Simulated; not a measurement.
**CH₃Cl₂Ga: density, localisation and related maps**

The calculation's input:

```
crystal:
  periodic: [false, false, false]
  atoms:
    - {symbol: Ga, position_ang: [0.463300, 0.809562, 0.004565]}
    - {symbol: Cl, position_ang: [2.607449, 0.925630, 0.023418]}
    - {symbol: Cl, position_ang: [-0.507906, 2.723899, -0.047362]}
    - {symbol: C, position_ang: [-0.503915, -0.871530, 0.014317]}
    - {symbol: H, position_ang: [-0.584198, -1.238023, -1.021031]}
    - {symbol: H, position_ang: [-1.515785, -0.729946, 0.418735]}
    - {symbol: H, position_ang: [0.041055, -1.619592, 0.607369]}
basis:
  gaussian: {orbitals: def2-TZVP, initial_orbitals: start.molden}
hamiltonian: {xc: pbe0, dispersion: d4}
scf: {omitted_lower_state_checks: [starts]}
output: {orbitals: {seedname: orbitals}}
```

Launched as:

```sh
dft run in.yaml --threads 4 --pin off --events-out ev --progress --plain --max-ram 3916MiB
```

Geometry: r2SCAN-D4/def2-SVP.

All numbers below come from RKS PBE0-D4/def2-TZVP.

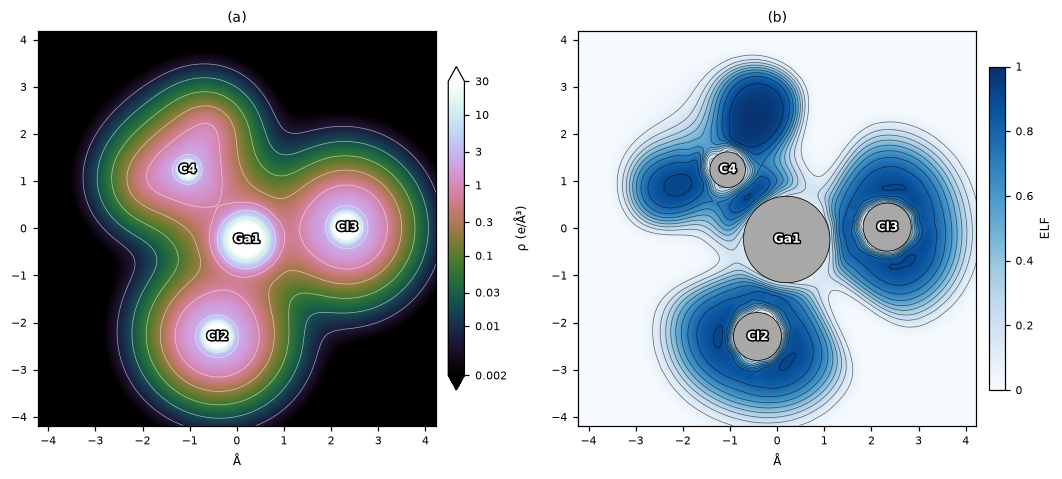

Figure 1. (a) electron density; (b) ELF on the plane of atoms Cl2, Ga1 and Cl3. Grey discs cover the atomic cores in the ELF map.

What does the map show?

Answer.
- The plane passes through Ga, Cl and C nuclei.
- C–Ga (1.94 Å): the density is about 0.82 e/Å³ at the midpoint; the ELF peaks at about 0.90 in the valence shell of C, 0.7 Å from its nucleus, and is about 0.55 at the midpoint.
- Ga–Cl (2.15 Å): ρ is about 0.73 e/Å³ halfway; the ELF peaks at about 0.85 in the valence shell of Cl, 0.8 Å from its nucleus, and is about 0.60 at the midpoint.
- The ELF also peaks beside Cl2 and Cl3, away from the bonds: lone-pair regions.

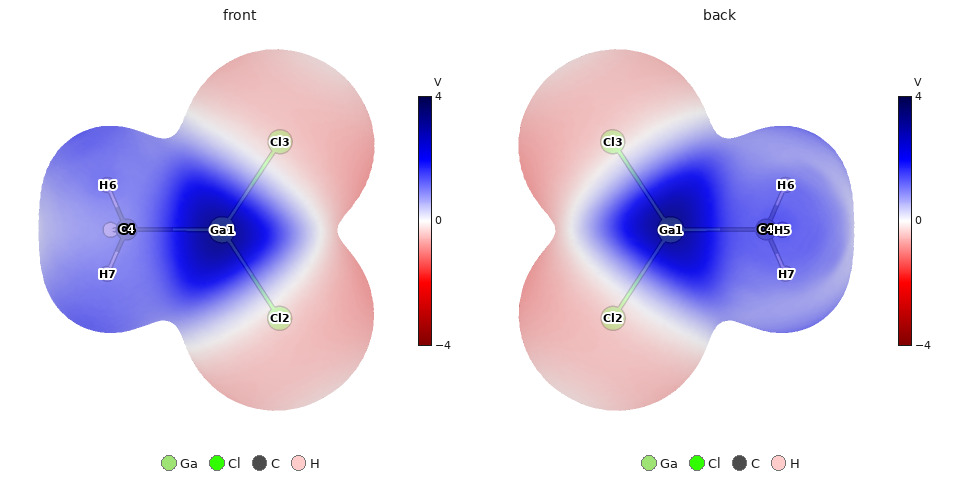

Figure 2. The molecular electrostatic potential painted on the density surface at 0.002 e/bohr³, seen from the front and from behind; red is negative and blue positive.

Where is the surface potential most negative and most positive?

Answer. The most negative region (about −0.7 V) lies over Cl2 and Cl3, the most positive (about +3.1 V) over Ga1.

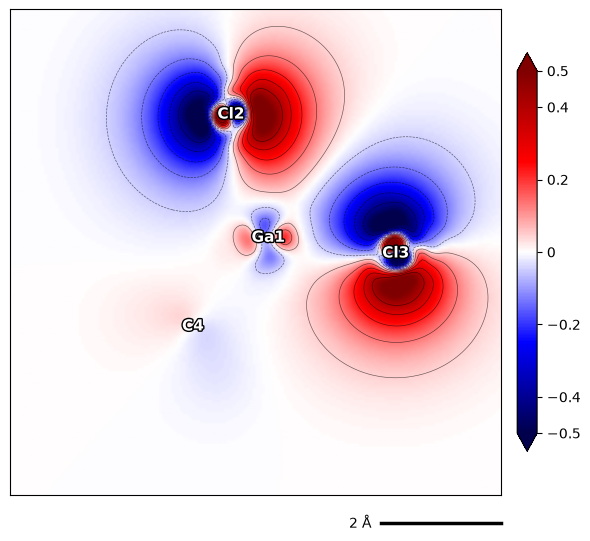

Figure 3. The HOMO−1 on the plane of atoms Cl2, Ga1 and C4 (values in Å⁻³ᐟ²; the overall sign is arbitrary).

Where does this orbital lie, and at what energy?

Answer. It lies mainly on Cl3 (about 45 %) and Cl2 (about 45 %); largely a combination of lone pairs on Cl3 and Cl2. Its energy is −8.91 eV.

Cost: the PBE0-D4/def2-TZVP single point behind this (7 atoms in its input) took 2.8 s of wall time on 4 threads of Arm Neoverse V2. The host was shared with other jobs. The program was a development build.
